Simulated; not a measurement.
SiClOF: geometry relaxation

System: SiClOF.
Method: B3LYP/def2-SVP, RKS.

Figures and captions count atoms from 1; the log counts them from 0 in places.

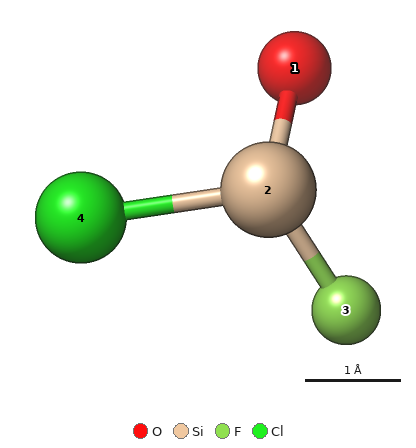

*The structure as given in the input (ball-and-stick view, seen at a tilt; atoms are numbered from 1 in the order of the input).*

Bond lengths as drawn: Cl–Si 2.01 Å, F–Si 1.57 Å and O–Si 1.64 Å.

The input:
```yaml
crystal:
  periodic: [false, false, false]
  atoms:
    - {symbol: O, position_ang: [-0.173100, 0.048700, 1.622400]}
    - {symbol: Si, position_ang: [0.071000, -0.092200, 0.005600]}
    - {symbol: F, position_ang: [1.581700, 0.074400, -0.383900]}
    - {symbol: Cl, position_ang: [-1.055100, 1.388700, -0.742800]}
basis:
  gaussian:
    orbitals: def2-SVP
total_charge: 0
hamiltonian:
  xc: {name: B3LYP}
relax: {}
```

Run on 1 thread of Arm Neoverse V1, 24 GiB of memory available, shared host.

Run as:
```bash
dft run job.yaml --threads 1 --pin off --max-ram 3480MiB --events-out events.jsonl --progress --plain --runs-dir runs
```

Log:
```
The last accepted step is kept in runs//last_step.txt (removed where the run ends without a failure and the disk answers)
Functional definition: B3LYP
  name "B3LYP"
  parameter a0 = 0.2
  parameter ax = 0.72
  parameter ac = 0.81
  exchange = (1 - a0 - ax)*slater_x + ax*b88_x + a0*exact_x
  correlation = (1 - ac)*vwn_rpa_c + ac*lyp_c
619 factors; integrals over basis functions are off by at most 5.1e-4 eV
mean field evaluation 1: about -25144.7034 eV, gradient 7.1e1 eV
mean field evaluation 2: about -24992.0003 eV, gradient 2.1e2 eV
mean field evaluation 4: about -25152.7188 eV, gradient 3.9e1 eV
mean field evaluation 8: about -25155.5324 eV, gradient 2.8e-1 eV
mean field evaluation 16: about -25155.5319 eV, gradient 1.3e-4 eV
mean field -25155.53192271 eV, -924.4487471275 hartree, gradient 4.5e-5 eV, S^2 0.000000; 0 other end points of the search recorded, 0 dependent functions left out
the calculation of the forces begins
reference -25155.53209905 eV, -924.4487536079 hartree; 24, 24 occupied and 40, 40 virtual orbitals, 619 factors
relax step   1: F+E_penalty+E_count = -25155.53192271 eV  Δ(F+E_penalty+E_count) = +0.000e0 eV  max|allowed force component| = 6.203e0 eV/Å  Δτ_max = 0.0000 Å  (29 SCF iters, accepted)
these checks for a lower state are left out or cut short: starts, cluster_reference, orbital_swaps, neighbouring_geometries, increment
619 factors; integrals over basis functions are off by at most 5.1e-4 eV
mean field -25156.48784481 eV, -924.4838766168 hartree, gradient 1.5e-5 eV, S^2 0.000000; 0 other end points of the search recorded, 0 dependent functions left out
the calculation of the forces begins
reference -25156.48802241 eV, -924.4838831436 hartree; 24, 24 occupied and 40, 40 virtual orbitals, 619 factors
relax step   2: F+E_penalty+E_count = -25156.48784481 eV  Δ(F+E_penalty+E_count) = -9.559e-1 eV  max|allowed force component| = 5.146e0 eV/Å  Δτ_max = 0.1969 Å  (36 SCF iters, accepted)
these checks for a lower state are left out or cut short: starts, cluster_reference, orbital_swaps, neighbouring_geometries, increment
619 factors; integrals over basis functions are off by at most 3.9e-4 eV
mean field evaluation 32: about -25156.7888 eV, gradient 7.7e-5 eV
mean field -25156.78883604 eV, -924.4949378405 hartree, gradient 7.7e-5 eV, S^2 0.000000; 0 other end points of the search recorded, 0 dependent functions left out
the calculation of the forces begins
reference -25156.78901540 eV, -924.4949444319 hartree; 24, 24 occupied and 40, 40 virtual orbitals, 619 factors
relax step   3: F+E_penalty+E_count = -25156.78883604 eV  Δ(F+E_penalty+E_count) = -3.010e-1 eV  max|allowed force component| = 4.037e0 eV/Å  Δτ_max = 0.1955 Å  (32 SCF iters, accepted)
these checks for a lower state are left out or cut short: starts, cluster_reference, orbital_swaps, neighbouring_geometries, increment
619 factors; integrals over basis functions are off by at most 3.4e-4 eV
mean field -25157.03694324 eV, -924.5040556120 hartree, gradient 1.4e-5 eV, S^2 0.000000; 0 other end points of the search recorded, 0 dependent functions left out
the calculation of the forces begins
reference -25157.03712209 eV, -924.5040621847 hartree; 24, 24 occupied and 40, 40 virtual orbitals, 619 factors
relax step   4: F+E_penalty+E_count = -25157.03694324 eV  Δ(F+E_penalty+E_count) = -2.481e-1 eV  max|allowed force component| = 2.757e0 eV/Å  Δτ_max = 0.0660 Å  (31 SCF iters, accepted)
these checks for a lower state are left out or cut short: starts, cluster_reference, orbital_swaps, neighbouring_geometries, increment
619 factors; integrals over basis functions are off by at most 2.7e-4 eV
mean field -25157.15892918 eV, -924.5085385126 hartree, gradient 1.3e-5 eV, S^2 0.000000; 0 other end points of the search recorded, 0 dependent functions left out
the calculation of the forces begins
reference -25157.15910655 eV, -924.5085450310 hartree; 24, 24 occupied and 40, 40 virtual orbitals, 619 factors
relax step   5: F+E_penalty+E_count = -25157.15892918 eV  Δ(F+E_penalty+E_count) = -1.220e-1 eV  max|allowed force component| = 1.056e0 eV/Å  Δτ_max = 0.0872 Å  (30 SCF iters, accepted)
these checks for a lower state are left out or cut short: starts, cluster_reference, orbital_swaps, neighbouring_geometries, increment
619 factors; integrals over basis functions are off by at most 2.7e-4 eV
mean field -25157.17992199 eV, -924.5093099842 hartree, gradient 8.7e-6 eV, S^2 0.000000; 0 other end points of the search recorded, 0 dependent functions left out
the calculation of the forces begins
reference -25157.18009931 eV, -924.5093165005 hartree; 24, 24 occupied and 40, 40 virtual orbitals, 619 factors
relax step   6: F+E_penalty+E_count = -25157.17992199 eV  Δ(F+E_penalty+E_count) = -2.099e-2 eV  max|allowed force component| = 4.376e-1 eV/Å  Δτ_max = 0.0496 Å  (31 SCF iters, accepted)
these checks for a lower state are left out or cut short: starts, cluster_reference, orbital_swaps, neighbouring_geometries, increment
619 factors; integrals over basis functions are off by at most 2.7e-4 eV
mean field -25157.18756479 eV, -924.5095908518 hartree, gradient 7.5e-5 eV, S^2 0.000000; 0 other end points of the search recorded, 0 dependent functions left out
the calculation of the forces begins
reference -25157.18774265 eV, -924.5095973880 hartree; 24, 24 occupied and 40, 40 virtual orbitals, 619 factors
relax step   7: F+E_penalty+E_count = -25157.18756479 eV  Δ(F+E_penalty+E_count) = -7.643e-3 eV  max|allowed force component| = 8.819e-2 eV/Å  Δτ_max = 0.0273 Å  (27 SCF iters, accepted)
these checks for a lower state are left out or cut short: starts, cluster_reference, orbital_swaps, neighbouring_geometries, increment
619 factors; integrals over basis functions are off by at most 2.7e-4 eV
mean field evaluation 64: about -25157.1878 eV, gradient 1.4e-5 eV
mean field -25157.18778898 eV, -924.5095990908 hartree, gradient 1.4e-5 eV, S^2 0.000000; 0 other end points of the search recorded, 0 dependent functions left out
the calculation of the forces begins
reference -25157.18796683 eV, -924.5096056267 hartree; 24, 24 occupied and 40, 40 virtual orbitals, 619 factors
relax step   8: F+E_penalty+E_count = -25157.18778898 eV  Δ(F+E_penalty+E_count) = -2.242e-4 eV  max|allowed force component| = 8.189e-3 eV/Å  Δτ_max = 0.0036 Å  (25 SCF iters, accepted)
```

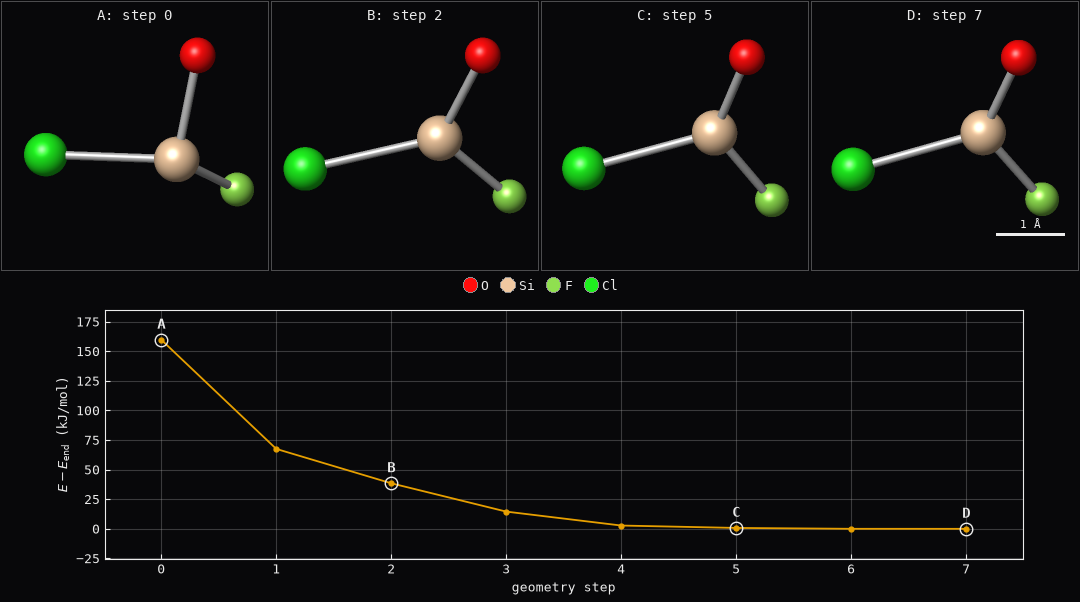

*Frames of the relaxation (ball-and-stick view, seen at a tilt) above the curves, on which the letters mark them (the first geometry is step 0 here and step 1 in the log).*

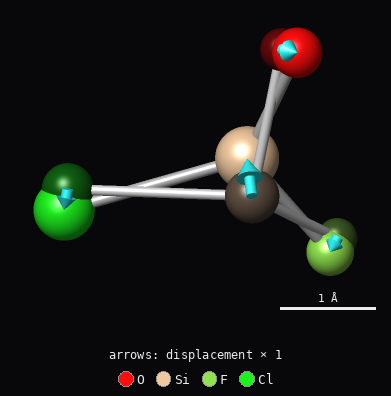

*Start (faint) and end (solid) with the displacements as teal arrows, at true length (ball-and-stick view, seen at a tilt). The two geometries are laid on each other by the best rigid fit.*

Over 7 geometry steps the energy falls by 159.8 kJ/mol. Largest force component: 6.2 eV/Å at the start, 0.0082 eV/Å at the end. The largest move after the best rigid fit is that of Si2, 0.46 Å. By element the largest moves are Si 0.46 Å, O 0.26 Å, Cl 0.23 Å, F 0.18 Å. Distances before and after: O1–Si2 1.641 → 1.521 Å, Si2–F3 1.569 → 1.601 Å, Si2–Cl4 2.005 → 2.025 Å. Among the angles that change: O1–Si2–Cl4 102.8° → 128.0°, O1–Si2–F3 112.3° → 126.5°, F3–Si2–Cl4 111.7° → 105.5°. (Atoms are counted from 1 in the order of the input.)

```
619 factors; integrals over basis functions are off by at most 2.7e-4 eV
mean field -25157.18778898 eV, -924.5095990908 hartree, gradient 1.4e-5 eV, S^2 0.000000; 1 other end points of the search recorded, 0 dependent functions left out
the calculation of the forces begins
reference -25157.18796683 eV, -924.5096056267 hartree; 24, 24 occupied and 40, 40 virtual orbitals, 619 factors
Total energy: -25157.18796683 eV, -924.5096056267 hartree
Atom 0 at    -0.167308    -0.206152     1.698182 Å, force     0.002001     0.002199    -0.007358 eV/Å
Atom 1 at     0.141411     0.268278     0.286571 Å, force     0.006716    -0.002326    -0.001217 eV/Å
Atom 2 at     1.491913     0.006049    -0.533111 Å, force    -0.001761    -0.002840     0.008189 eV/Å
Atom 3 at    -1.041516     1.351425    -0.950343 Å, force    -0.006956     0.002967     0.000386 eV/Å
Dipole moment:    -0.008827     0.208874    -0.469281 e Å
```

Trajectory as extended XYZ (Å, eV, eV/Å), 8 frames, from step=1 to step=8:
```
4
Properties=species:S:1:pos:R:3:forces:R:3 step=1 energy=-25155.53192
O    -0.1731    0.0487    1.6224    0.2960  -1.9224  -3.1052
Si    0.0710   -0.0922    0.0056   -1.0580   2.1741   6.2034
F     1.5817    0.0744   -0.3839    1.4023  -0.5406  -1.4546
Cl   -1.0551    1.3887   -0.7428   -0.6402   0.2889  -1.6436
4
Properties=species:S:1:pos:R:3:forces:R:3 step=2 energy=-25156.48784
O    -0.1281   -0.0915    1.7040    0.0352  -0.3076  -3.8817
Si    0.0726    0.0787    0.1033    0.0321   1.0765   5.1456
F     1.5932    0.0175   -0.4118   -0.3796  -0.1992  -0.8635
Cl   -1.1131    1.4149   -0.8942    0.3122  -0.5698  -0.4004
4
Properties=species:S:1:pos:R:3:forces:R:3 step=3 energy=-25156.78884
O    -0.1143   -0.2007    1.7425    0.1120   1.1228  -4.0371
Si    0.0949    0.2472    0.2001    0.6685  -0.9184   3.8197
F     1.5792   -0.0314   -0.4509   -1.4830   0.4272  -0.1015
Cl   -1.1352    1.4046   -0.9904    0.7025  -0.6315   0.3188
4
Properties=species:S:1:pos:R:3:forces:R:3 step=4 energy=-25157.03694
O    -0.1254   -0.2129    1.7367    0.1036   0.8428  -2.7568
Si    0.1056    0.2538    0.2440    0.2767  -0.5913   2.4294
F     1.5307   -0.0077   -0.4888   -0.8239   0.2157  -0.0137
Cl   -1.0864    1.3864   -0.9906    0.4437  -0.4672   0.3411
4
Properties=species:S:1:pos:R:3:forces:R:3 step=5 energy=-25157.15893
O    -0.1581   -0.2147    1.6904   -0.0051   0.2435  -0.4121
Si    0.1270    0.2933    0.2762    0.6438  -0.8890   1.0563
F     1.4857   -0.0010   -0.5244   -0.0561   0.0892  -0.0461
Cl   -1.0301    1.3420   -0.9410   -0.5826   0.5563  -0.5980
4
Properties=species:S:1:pos:R:3:forces:R:3 step=6 energy=-25157.17992
O    -0.1931   -0.1946    1.6978    0.2125  -0.0297  -0.1527
Si    0.1614    0.2592    0.2871   -0.4376   0.1120   0.1975
F     1.4963    0.0110   -0.5499    0.2072  -0.0937  -0.0014
Cl   -1.0401    1.3440   -0.9337    0.0180   0.0115  -0.0434
4
Properties=species:S:1:pos:R:3:forces:R:3 step=7 energy=-25157.18757
O    -0.1687   -0.2064    1.7008    0.0290   0.0242  -0.0882
Si    0.1417    0.2674    0.2878    0.0049  -0.0147   0.0340
F     1.4913    0.0079   -0.5362   -0.0222  -0.0096   0.0436
Cl   -1.0398    1.3507   -0.9511   -0.0117   0.0002   0.0105
4
Properties=species:S:1:pos:R:3:forces:R:3 step=8 energy=-25157.18779
O    -0.1673   -0.2062    1.6982    0.0020   0.0022  -0.0074
Si    0.1414    0.2683    0.2866    0.0067  -0.0023  -0.0012
F     1.4919    0.0060   -0.5331   -0.0018  -0.0028   0.0082
Cl   -1.0415    1.3514   -0.9503   -0.0070   0.0030   0.0004
```

Key numbers:

- outcome: converged
- total energy: −924.509606 hartree
- basis functions: 64
- largest force: 0.009 eV/Å
- SCF solution under orbital rotations: stable
- dipole moment: 2.47 D
- wall time: 18 s
- peak memory: 0.13 GiB
